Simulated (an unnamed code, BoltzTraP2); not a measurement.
## Strain and the band edges of Al2SbP (invented, CuAu-ordered zincblende type)

Aim: how do the band edges of Al2SbP (invented, CuAu-ordered zincblende type) move and split under small strains? The cell was relaxed beforehand at this level; its volume lies 3.2 % over that of the starting entry.

Calculated with the unnamed code; DFT LDA, scalar-relativistic, plane waves, PAW.

### Step 1. Starting point

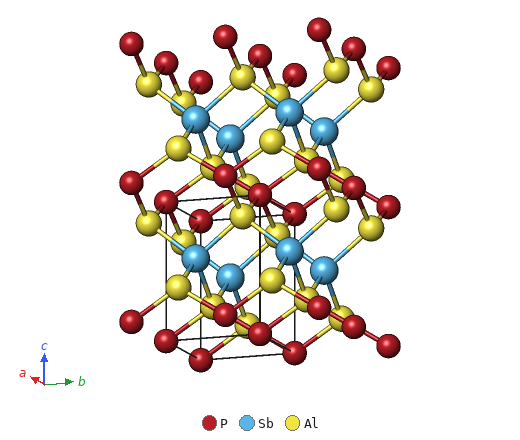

Start, viewed from a free direction; phosphorus red, antimony blue, aluminium yellow. 2×2×2 cells are drawn. Some periodic images of atoms are drawn too.

As a file:

```cif
data_structure
_symmetry_space_group_name_H-M 'P-4m2'
_symmetry_Int_Tables_number 115
_cell_length_a 4.0712
_cell_length_b 4.0712
_cell_length_c 5.7774
_cell_angle_alpha 90.000
_cell_angle_beta 90.000
_cell_angle_gamma 90.000
_cell_volume 95.76
loop_
_atom_site_label
_atom_site_type_symbol
_atom_site_symmetry_multiplicity
_atom_site_Wyckoff_symbol
_atom_site_fract_x
_atom_site_fract_y
_atom_site_fract_z
_atom_site_occupancy
P1 P 1 a 0.00000 0.00000 0.00000 1
Sb1 Sb 1 c 0.50000 0.50000 0.50000 1
Al1 Al 2 g 0.00000 0.50000 0.22216 1
```

### Step 2. Tighter thresholds

The runs that follow take small differences, which need a base closer to rest than an ordinary relaxation gives.

File input.yaml:

```yaml
crystal:
  lattice:
    - [4.071157436, 0.0, 0.0]
    - [0.0, 4.071157436, 0.0]
    - [0.0, 0.0, 5.7774492879]
  atoms:
    - { symbol: P, position: [0.0, 0.0, 0.0] }
    - { symbol: Sb, position: [0.5, 0.5, 0.5] }
    - { symbol: Al, position: [0.0, 0.5, 0.2221580228] }
    - { symbol: Al, position: [0.5, 0.0, 0.7778419772] }
kpoints:
  mp_grid: { grid: [10, 10, 6] }
hamiltonian:
  xc: lda
scf:
  occupations: { method: fixed }
output:
  forces: true
  stress: true
  eigenvalues: true
relax:
  adjacent_minimum: "off"
  f_tol: 0.001
  max_steps: 60
  cell: { stress_tol: 0.01 }
```

Command:

```
$ dft run input.yaml --threads 2 --pin off --max-ram 5120MiB --backend cpu --events-out ev --progress --plain --runs-dir out
```

Numbers of over 12 decimals in the logs are rounded to 6 here.

The program printed:

```text
Engine: dft, x86_64-unknown-linux-gnu
Pseudopotentials: kind: paw
Pseudopotential: P, paw, valence charge 5, recommended cutoff 420 eV (normal), P.paw
Pseudopotential: Sb, paw, valence charge 15, recommended cutoff 420 eV (normal), Sb.paw
Pseudopotential: Al, paw, valence charge 3, recommended cutoff 420 eV (normal), Al.paw
Functional definition: SPW92
  exchange = slater_x
  correlation = pw_c
[...]
F+E_penalty+E_count = -8088.77039002 eV   max|allowed force component| = 1.979e-4 eV/Å   (the final SCF, on the basis selected at the relaxed cell)
  cell:  # Å, volume = 95.7573 Å³
    - [4.071157436, 0.0, 0.0]
    - [0.0, 4.071157436, 0.0]
    - [0.0, 0.0, 5.7774492879]
  atoms:
    - { symbol: P, position: [0.0, 0.0, 0.0] }
    - { symbol: Sb, position: [0.500000, 0.500000, 0.500000] }
    - { symbol: Al, position: [0.0, 0.500000, 0.222158] }
    - { symbol: Al, position: [0.500000, 0.0, 0.7778419772] }
[key lines of the parts left out:]
SCF converged after 6 iterations
Free energy (F): -8088.770390 eV
Fermi energy:    6.065350 eV
P = ⅓ Tr σ = 0.0010 GPa (0.010 kbar)
```

Wall time 12 s (2 threads of Intel Xeon Platinum 8375C at 2.90GHz (Ice Lake), shared host); peak memory 0.49 GiB; 24 s of CPU time.

Little changed from the start: no atom moved by 0.005 Å and no cell edge by 0.1 %.

This step gave:

```yaml
free_energy: -8088.7704 eV
pressure: 9.75e-4 GPa
energy_per_atom: -2022.1926 eV
volume_per_atom: 23.94 Å³
vbm_k: 0, 0, 0
cbm_k: -0.5, -0.5, 0
gap_on_the_ground_state_mesh: 0.5469 eV
direct_gap_on_the_ground_state_mesh: 0.5582 eV
```

### Step 3. Curvature at the band edges

The curvature is taken from levels at small steps around each extremum, in 13 directions and at two step lengths.

input.yaml, the sections that differ from step 2:

```yaml
scf:
  occupations: { method: gaussian, width: 0.01 }
  n_extra_bands: 10
output:
  eigenvalues: true
  eigenstates:
    kpoints:
      - [-0.5, -0.5, 0.0]
      - [-0.494816441, -0.5, 0.0]
      - [-0.5, -0.494816441, 0.0]
      - [-0.5, -0.5, 0.007356077]
      - [-0.496334671, -0.496334671, 0.0]
      - [-0.496334671, -0.503665329, 0.0]
      - [-0.496334671, -0.5, 0.005201532]
      - [-0.496334671, -0.5, -0.005201532]
      [... 257 more points cut here ...]
checkpoint:
  read: start.run
  write: ck
  compress: false
  write_wavefunctions: false
  write_every: 100000
# crystal, kpoints, hamiltonian: as in step 2
# relax: removed
```

The program printed:

```text
[...]
Crystal: 4 atoms, lattice volume = 95.757 Å³
Basis set: ecut = 420 eV, 1875 PW (Γ)
Bands: 23, of which v1, the nominal top of the filled ones, is band 13 counted from 1 (12 counted from 0)
Symmetry: 8 space group operations
[...]
k-points: 84 of 600 (time reversal used)
[...]
--- Band table (eV; the first three rows and the last of 84) ---
  k-point 0: bands = [... 9 lower, 3.3310, 5.7498, 6.0654, 6.0654, 6.6236, 7.4537, 8.5954, 9.5984, ... 6 higher]
  k-point 1: bands = [... 9 lower, 3.3974, 5.0279, 5.8297, 5.8297, 6.9231, 7.6062, 9.1005, 9.5258, ... 6 higher]
  k-point 2: bands = [... 9 lower, 3.5587, 3.8640, 5.3933, 5.3933, 7.2917, 7.9087, 9.0920, 9.9951, ... 6 higher]
  k-point 83: bands = [... 9 lower, 2.6286, 2.6286, 2.9042, 2.9123, 9.7894, 9.9113, 10.8076, 10.8076, ... 6 higher]
[key lines of the parts left out:]
SCF converged after 3 iterations
Free energy (F): -8088.770390 eV
Fermi energy:    6.338886 eV
```

The job ended after 19 s (2 threads; peak memory 0.59 GiB; 38 s of CPU time).

Numbers from this step:

| Quantity | Value |
| --- | --- |
| gap | 0.5469 eV |
| least direct gap at the extrema | 0.5582 eV |

Principal masses from central differences at 0.008 and 0.03 1/Å; none where several bands meet, where no mass tensor could be fitted or where the gap at the point is too small for a parabola. Band extrema:

```csv
band,point,k1,k2,k3,valleys in the zone,degeneracy,E - E_VBM (eV),direct gap there (eV),m1 (m_e),m2 (m_e),m3 (m_e),DOS mass of one valley (m_e),conductivity mass (m_e),non-parabolicity (1/eV)
conduction,M,-0.5,-0.5,0,1,1,0.5469,2.736,0.173,0.34,0.34,0.272,0.258,-
conduction,Γ,0,0,0,1,1,0.5582,0.5582,0.21,0.21,0.211,0.21,0.21,-
conduction,R,0,-0.5,-0.5,2,1,1.187,1.423,0.155,0.218,0.333,0.224,0.214,-
valence,Γ,0,0,0,1,2,0,0.5582,-,-,-,-,-,-
valence,R,0,-0.5,-0.5,2,1,-0.2358,1.423,0.105,1.1,2.59,0.669,0.278,0.76
```

The refined gap is 0.547 eV, within a few meV of the value on the ground-state mesh. Spin–orbit coupling is left out, and with these heavy atoms it can move the edges and change the masses.

### Step 4. Strained cell: uniform, +0.5 %

Uniform scaling of the cell gives the volume potentials and the stiffness against it.

The cell differs from the one that the last finished run ended in (a 4.071 → 4.092 Å, b 4.071 → 4.092 Å, c 5.777 → 5.806 Å).

File input.yaml:

```yaml
crystal:
  lattice:
    - [4.0915132232, 0.0, 0.0]
    - [0.0, 4.0915132232, 0.0]
    - [0.0, 0.0, 5.8063365343]
  atoms:
    - { symbol: P, position: [0.0, 0.0, 0.0] }
    - { symbol: Sb, position: [0.5, 0.5, 0.5] }
    - { symbol: Al, position: [0.0, 0.5, 0.2221580228] }
    - { symbol: Al, position: [0.5, 0.0, 0.7778419772] }
kpoints:
  mp_grid: { grid: [8, 8, 6] }
hamiltonian:
  xc: lda
scf:
  occupations: { method: gaussian, width: 0.01 }
  n_extra_bands: 8
output:
  forces: true
  stress: true
  eigenvalues: true
  eigenstates:
    kpoints:
      - [0.5, 0.5, 0.0]
      - [0.0, 0.0, 0.0]
      - [0.0, 0.5, 0.5]
      - [0.5, 0.0, 0.5]
      - [0.0, 0.0, 0.0]
  write_potential: true
  volumetric_format: npy
relax:
  adjacent_minimum: "off"
  f_tol: 0.002
  max_steps: 30
```

The program printed:

```text
[...]
k-point 59: bands = [... 9 lower, 2.5256, 2.5256, 2.7968, 2.8084, 9.6306, 9.7456, 10.5843, 10.5843, ... 4 higher]
--- Relaxed structure (3 steps of the walk, 3 accepted, 0 SCFs on fresh bases) ---
  F+E_penalty+E_count = -8088.76440939 eV   max|allowed force component| = 4.707e-7 eV/Å
  atoms:
    - { symbol: P, position: [0, 0.0, 0] }
    - { symbol: Sb, position: [0.5, 0.5, 0.5] }
    - { symbol: Al, position: [0, 0.5, 0.222445] }
    - { symbol: Al, position: [0.5, 0.0, 0.777555] }
[key lines of the parts left out:]
SCF converged after 3 iterations
Free energy (F): -8088.764409 eV
Fermi energy:    6.185698 eV
P = ⅓ Tr σ = -1.0155 GPa (-10.155 kbar)
```

Elapsed: 14 s, on 2 threads; peak memory 0.48 GiB; 27 s of CPU time.

No atom moved by 0.005 Å in the relaxation.

From the run's Fermi level; bands 1 to 13 are filled. Levels at the listed points:

```csv
k1,k2,k3,band 11 (eV),band 12 (eV),band 13 (eV),band 14 (eV),band 15 (eV),band 16 (eV)
0.5,0.5,0,-2.703,-2.703,-2.44,0.3033,1.127,1.275
0,0,0,-0.5932,-0.2845,-0.2845,0.2844,1.12,2.151
0,0.5,0.5,-1.444,-1.378,-0.521,0.8669,1.762,3.348
0.5,0,0.5,-1.444,-1.378,-0.521,0.8669,1.762,3.348
0,0,0,-0.5932,-0.2845,-0.2845,0.2844,1.12,2.151
```

The pressure is -1.02 GPa.

### Step 5. Strained cell: uniform, -0.5 %

The opposite sign, so that central differences cancel the even orders.

The cell differs from the one that the last finished run ended in (a 4.092 → 4.051 Å, b 4.092 → 4.051 Å, c 5.806 → 5.749 Å).

input.yaml, as its differences from that of step 4:

```diff
@@ -2,5 +2,5 @@
   lattice:
-    - [4.0915132232, 0.0, 0.0]
-    - [0.0, 4.0915132232, 0.0]
-    - [0.0, 0.0, 5.8063365343]
+    - [4.0508016488, 0.0, 0.0]
+    - [0.0, 4.0508016488, 0.0]
+    - [0.0, 0.0, 5.7485620415]
   atoms:
```

The program printed:

```text
[...]
Crystal: 4 atoms, lattice volume = 94.328 Å³
Basis set: ecut = 420 eV, 1875 PW (Γ)
Bands: 21, of which v1, the nominal top of the filled ones, is band 13 counted from 1 (12 counted from 0)
Symmetry: 8 space group operations
[...]
k-points: 60 of 384 (time reversal used)
[...]
k-point 59: bands = [... 9 lower, 2.7340, 2.7340, 3.0139, 3.0188, 9.9523, 10.0793, 11.0344, 11.0344, ... 4 higher]
--- Relaxed structure (3 steps of the walk, 3 accepted, 0 SCFs on fresh bases) ---
  F+E_penalty+E_count = -8088.76420529 eV   max|allowed force component| = 5.241e-6 eV/Å
  atoms:
    - { symbol: P, position: [0, 0.0, 0.0] }
    - { symbol: Sb, position: [0.5, 0.5, 0.500000] }
    - { symbol: Al, position: [0, 0.5, 0.221897] }
    - { symbol: Al, position: [0.5, 0.0, 0.778103] }
[key lines of the parts left out:]
SCF converged after 3 iterations
Free energy (F): -8088.764205 eV
Fermi energy:    6.486146 eV
P = ⅓ Tr σ = 1.0940 GPa (10.940 kbar)
```

Elapsed: 14 s, on 2 threads; peak memory 0.47 GiB.

Hardly anything moved in the relaxation; the energy changed by under 0.2 meV an atom.

From the run's Fermi level; bands 1 to 13 are filled. Levels at the listed points:

```csv
k1,k2,k3,band 11 (eV),band 12 (eV),band 13 (eV),band 14 (eV),band 15 (eV),band 16 (eV)
0.5,0.5,0,-2.751,-2.751,-2.477,0.2527,1.104,1.282
0,0,0,-0.5755,-0.2529,-0.2529,0.291,1.119,2.376
0,0.5,0.5,-1.452,-1.38,-0.488,0.9693,1.894,3.362
0.5,0,0.5,-1.452,-1.38,-0.488,0.9693,1.894,3.362
0,0,0,-0.5755,-0.2529,-0.2529,0.291,1.119,2.376
```

The pressure is 1.09 GPa.

### Step 6. Strained cell: along x, +0.5 %

A stretch along x gives the potentials and stresses for that axis.

The cell differs from the one that the last finished run ended in (a 4.051 → 4.092 Å, b 4.051 → 4.071 Å, c 5.749 → 5.777 Å).

input.yaml, as its differences from that of step 5:

```diff
@@ -2,5 +2,5 @@
   lattice:
-    - [4.0508016488, 0.0, 0.0]
-    - [0.0, 4.0508016488, 0.0]
-    - [0.0, 0.0, 5.7485620415]
+    - [4.0915132232, 0.0, 0.0]
+    - [0.0, 4.071157436, 0.0]
+    - [0.0, 0.0, 5.7774492879]
   atoms:
```

The program printed:

```text
[...]
Crystal: 4 atoms, lattice volume = 96.236 Å³
Basis set: ecut = 420 eV, 1883 PW (Γ)
Bands: 21, of which v1, the nominal top of the filled ones, is band 13 counted from 1 (12 counted from 0)
Symmetry: 4 space group operations
[...]
k-points: 100 of 384 (time reversal used)
[...]
--- Relaxed structure (4 steps of the walk, 4 accepted, 0 SCFs on fresh bases) ---
  F+E_penalty+E_count = -8088.76810177 eV   max|allowed force component| = 2.641e-4 eV/Å
  atoms:
    - { symbol: P, position: [0.0, 0.0, -0.000346897] }
    - { symbol: Sb, position: [0.500000, 0.500000, 0.499595] }
    - { symbol: Al, position: [0.0, 0.500000, 0.222588] }
    - { symbol: Al, position: [0.500000, 0.0, 0.778163] }
[key lines of the parts left out:]
SCF converged after 4 iterations
Free energy (F): -8088.768102 eV
Fermi energy:    6.297137 eV
P = ⅓ Tr σ = -0.3451 GPa (-3.451 kbar)
```

The job ended after 26 s (2 threads; peak memory 0.53 GiB; 52 s of CPU time).

Hardly anything moved in the relaxation; the energy changed by under 0.2 meV an atom.

From the run's Fermi level; bands 1 to 13 are filled. Levels at the listed points:

```csv
k1,k2,k3,band 11 (eV),band 12 (eV),band 13 (eV),band 14 (eV),band 15 (eV),band 16 (eV)
0.5,0.5,0,-2.727,-2.724,-2.461,0.2783,1.112,1.268
0,0,0,-0.5919,-0.3159,-0.268,0.268,1.095,2.208
0,0.5,0.5,-1.453,-1.386,-0.5582,0.859,1.781,3.321
0.5,0,0.5,-1.444,-1.379,-0.5107,0.9094,1.815,3.354
0,0,0,-0.5919,-0.3159,-0.268,0.268,1.095,2.208
```

### Step 7. Strained cell: along x, -0.5 %

The opposite sign, so that central differences cancel the even orders.

The cell differs from the one that the last finished run ended in (a 4.092 → 4.051 Å).

input.yaml, as its differences from that of step 6:

```diff
@@ -2,3 +2,3 @@
   lattice:
-    - [4.0915132232, 0.0, 0.0]
+    - [4.0508016488, 0.0, 0.0]
     - [0.0, 4.071157436, 0.0]
```

The program printed:

```text
[...]
Crystal: 4 atoms, lattice volume = 95.279 Å³
Basis set: ecut = 420 eV, 1875 PW (Γ)
Bands: 21, of which v1, the nominal top of the filled ones, is band 13 counted from 1 (12 counted from 0)
Symmetry: 4 space group operations
[...]
k-points: 100 of 384 (time reversal used)
[...]
k-point 99: bands = [... 9 lower, 2.6609, 2.6679, 2.9385, 2.9510, 9.8266, 9.9520, 10.8560, 10.8763, ... 4 higher]
--- Relaxed structure (4 steps of the walk, 4 accepted, 0 SCFs on fresh bases) ---
  F+E_penalty+E_count = -8088.76804604 eV   max|allowed force component| = 4.598e-5 eV/Å
  atoms:
    - { symbol: P, position: [0, 0, 0.000362481] }
    - { symbol: Sb, position: [0.5, 0.500000, 0.500408] }
    - { symbol: Al, position: [0, 0.500000, 0.221745] }
    - { symbol: Al, position: [0.5, 0, 0.777484] }
[key lines of the parts left out:]
SCF converged after 4 iterations
Free energy (F): -8088.768046 eV
Fermi energy:    6.401219 eV
P = ⅓ Tr σ = 0.3593 GPa (3.593 kbar)
```

It took 27 s on 2 threads; peak memory 0.54 GiB.

Hardly anything moved in the relaxation; the energy changed by under 0.2 meV an atom.

From the run's Fermi level; bands 1 to 13 are filled. Levels at the listed points:

```csv
k1,k2,k3,band 11 (eV),band 12 (eV),band 13 (eV),band 14 (eV),band 15 (eV),band 16 (eV)
0.5,0.5,0,-2.758,-2.755,-2.485,0.2492,1.09,1.252
0,0,0,-0.6063,-0.299,-0.2492,0.2788,1.118,2.283
0,0.5,0.5,-1.473,-1.401,-0.4788,0.9477,1.845,3.329
0.5,0,0.5,-1.481,-1.408,-0.5276,0.8972,1.811,3.326
0,0,0,-0.6063,-0.299,-0.2492,0.2788,1.118,2.283
```

### Step 8. Strained cell: along z, +0.5 %

A stretch along z gives the potentials and stresses for that axis.

The cell differs from the one that the last finished run ended in (a 4.051 → 4.071 Å, c 5.777 → 5.806 Å).

input.yaml, as its differences from that of step 7:

```diff
@@ -2,5 +2,5 @@
   lattice:
-    - [4.0508016488, 0.0, 0.0]
+    - [4.071157436, 0.0, 0.0]
     - [0.0, 4.071157436, 0.0]
-    - [0.0, 0.0, 5.7774492879]
+    - [0.0, 0.0, 5.8063365343]
   atoms:
```

The program printed:

```text
[...]
Crystal: 4 atoms, lattice volume = 96.236 Å³
Basis set: ecut = 420 eV, 1875 PW (Γ)
Bands: 21, of which v1, the nominal top of the filled ones, is band 13 counted from 1 (12 counted from 0)
Symmetry: 8 space group operations
[...]
k-points: 60 of 384 (time reversal used)
[...]
k-point 59: bands = [... 9 lower, 2.5955, 2.5955, 2.8639, 2.8837, 9.7028, 9.8268, 10.6995, 10.6995, ... 4 higher]
--- Relaxed structure (3 steps of the walk, 3 accepted, 0 SCFs on fresh bases) ---
  F+E_penalty+E_count = -8088.76824304 eV   max|allowed force component| = 1.901e-6 eV/Å
  atoms:
    - { symbol: P, position: [0, 0.0, 0.0] }
    - { symbol: Sb, position: [0.5, 0.5, 0.5] }
    - { symbol: Al, position: [0, 0.5, 0.222358] }
    - { symbol: Al, position: [0.5, 0.0, 0.777642] }
[key lines of the parts left out:]
SCF converged after 3 iterations
Free energy (F): -8088.768243 eV
Fermi energy:    6.292577 eV
P = ⅓ Tr σ = -0.3432 GPa (-3.432 kbar)
```

It took 14 s on 2 threads; peak memory 0.47 GiB.

(Continued in part 2 of 2.)

[Launcher and loader lines and one remark on files are left out of these logs.]

[Logs are printed without paths, hosts, clocks, repeated set-up lines and the standing remarks that a program may print on its own settings, such as how far it seeks lower states.]

[Hosts, paths, dates, database ids (printed as entryN), source tags and the programs' standing remarks are cut or masked in the printed files.]
